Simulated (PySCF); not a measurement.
**Run report: C5H9NOSi, excited-state calculation**

The run: excited-state calculation of C5H9NOSi. Method and program: TDA PBE0/def2-SVPD, vertical, gas phase, core orbitals frozen in the response (PySCF 2.14.0).

Some settings of this run were made unusual or wrong on purpose. The geometry comes from this level: GFN2-xTB, altered.

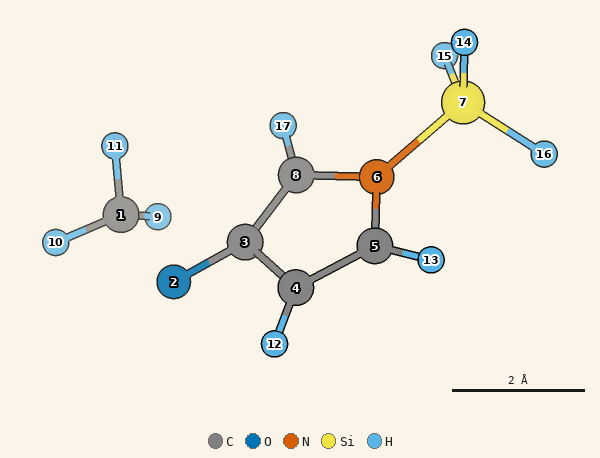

Fig. 1: The input geometry (ball-and-stick view, seen at a tilt; atoms are numbered from 1 in the order of the input). Sticks are drawn by distance; a stretched bond gets none, so the picture shows separate pieces. Bond lengths as drawn: C–C 1.36 to 1.42 Å, C–H 1.07 to 1.10 Å, C–N 1.37 to 1.38 Å, C–O 1.24 Å, H–Si 1.46 to 1.47 Å and N–Si 1.75 Å.

The input
```
{"job": {"kind": "uv", "xc": "PBE0", "basis": "def2-SVPD", "nstates": 3, "ntriplets": 0, "tda": true, "scf": {"max_cycle": 93}}, "charge": 0, "multiplicity": 1}
C     -2.942122     0.407665     0.057932
O     -2.029852    -1.171309    -0.028249
C     -0.880698    -0.700226    -0.028778
C     -0.020592    -1.829606    -0.100597
C      1.251720    -1.347852    -0.105979
N      1.234872     0.017605    -0.045105
Si     2.637819     1.051716     0.043403
C     -0.085997     0.409710     0.006234
H     -2.724239     1.042457    -0.808358
H     -3.999853     0.148970     0.061187
H     -2.697765     0.959747     0.972517
H     -0.334999    -2.852255    -0.143775
H      2.183630    -1.876175    -0.150736
H      3.215371     0.958537     1.386926
H      2.148710     2.398608    -0.236914
H      3.579782     0.579316    -0.970106
H     -0.332260     1.450743     0.060600
```

The first line tells a small driver script what to run in PySCF; the rest is the geometry in Å.

Run on 1 CPU thread, shared host.

Launched with:
```bash
OMP_NUM_THREADS=1 python <driver script> task.json out
```

What the program printed
```
final grid: 138520 points
cycle   1  E = -614.4047722006  dE =  1.315e+00  |g| = 6.104e-01  |ddm| = 8.080e+00
cycle   2  E = -614.0966637594  dE =  3.081e-01  |g| = 1.304e+00  |ddm| = 2.688e+00
cycle   3  E = -614.4892958306  dE = -3.926e-01  |g| = 1.795e-01  |ddm| = 1.768e+00
cycle   4  E = -614.4958294014  dE = -6.534e-03  |g| = 7.273e-02  |ddm| = 3.661e-01
cycle   5  E = -614.4969383711  dE = -1.109e-03  |g| = 2.395e-02  |ddm| = 1.311e-01
cycle   6  E = -614.4970697297  dE = -1.314e-04  |g| = 6.148e-03  |ddm| = 4.548e-02
cycle   7  E = -614.4970779283  dE = -8.199e-06  |g| = 1.968e-03  |ddm| = 1.378e-02
cycle   8  E = -614.4970788072  dE = -8.789e-07  |g| = 2.238e-04  |ddm| = 3.376e-03
cycle   9  E = -614.4970788150  dE = -7.768e-09  |g| = 1.520e-04  |ddm| = 6.862e-04
cycle  10  E = -614.4970788208  dE = -5.834e-09  |g| = 2.116e-05  |ddm| = 3.021e-04
cycle  11  E = -614.4970788209  dE = -1.130e-10  |g| = 9.936e-06  |ddm| = 7.391e-05
converged SCF energy = -614.4970788209

Static polarisability (au): isotropic 99.842, principal 68.568 102.196 128.763

Singlet excitations
state   eV       nm        f      main configurations
  1   2.9112    425.9   0.00003   H->L 0.98
  2   4.1634    297.8   0.00002   H-1->L 0.99
  3   4.7328    262.0   0.00098   H->L+1 0.98
```

What the run reported

| quantity | value |
| --- | --- |
| outcome | converged |
| total energy | −614.497079 hartree |
| HOMO | −5.45 eV |
| LUMO | −1.04 eV |
| dipole moment | 2.48 D |
| mean polarisability | 99.84 a.u. |
| lowest excitation | 2.91 eV |
| wall time | 36 s |
| peak memory | 0.98 GiB |

Some settings of this run were drawn to be unusual or wrong. It converged; results that depend on the unusual settings are not reference values.

Hardware: one thread of Arm Neoverse V1. The machine was shared with other jobs.
